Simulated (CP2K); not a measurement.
# Pair distribution of 70SiO₂–30Al₂O₃ (mol %) glass

A 70SiO₂–30Al₂O₃ (mol %) glass at 2.56 g/cm³. The cell comes from a melt at 4000 K, run with the pair potential of Pedone and co-workers (2006) and cooled to 300 K at 60 K/ps. After that cell and atoms were relaxed with PBE in CP2K. g(r) compares the number of pairs at each distance with that of a uniform spread of atoms, here smoothed by 0.07 Å.

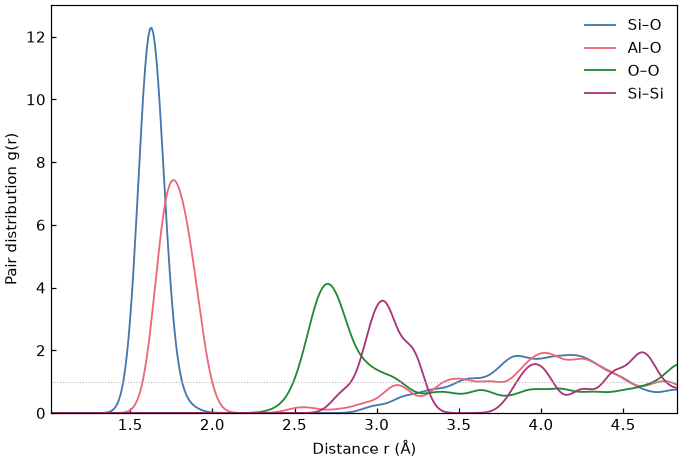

The Si–O bonds average 1.64 Å, with a spread of 0.04 Å, and no Si–O pair lies between 1.85 and 2.96 Å, so neighbours can be counted without a choice of cutoff: every Si atom has four. The first O–O peak is at 2.70 Å, 1.64 times the bond length; in a regular tetrahedron the edge is 1.63 times the distance from the centre to a corner. The Al–O bonds average 1.79 Å, with a spread of 0.08 Å, and no Al–O pair lies between 1.96 and 2.51 Å, so neighbours can be counted without a choice of cutoff: every Al atom has four. The curves end at 4.8 Å, half the width of the periodic box.

Unless a measurement is named, the values are calculated.

The run (CP2K, relaxation, PBE, Al6Si7O23, 72 atoms, k-mesh 1×1×1, basis DZVP-MOLOPT-SR-GTH) took 7.8 min on 8 MPI ranks of Arm Neoverse V2, shared host.
